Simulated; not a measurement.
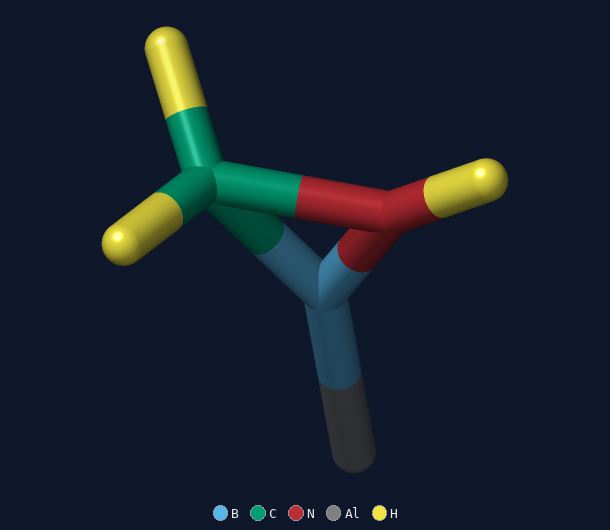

The geometry was computed by an optimisation with PBE0-D4/def2-TZVP. No frequency run is at hand to confirm it as a minimum. Properties computed with RKS PBE0-D4/def2-TZVPP.

> Give the HOMO energy (Kohn–Sham orbital) at this level.

−5.33 eV.

> Estimate the LUMO energy (Kohn–Sham orbital).

−2.08 eV.

> Give the dispersion correction at this level.

−11.6 kJ/mol.

The PBE0-D4/def2-TZVPP run behind this (7 atoms in its input) took 2.5 s of wall time on 2 threads of Arm Neoverse V2. The host was shared, so the time is rough. The program was a development build.
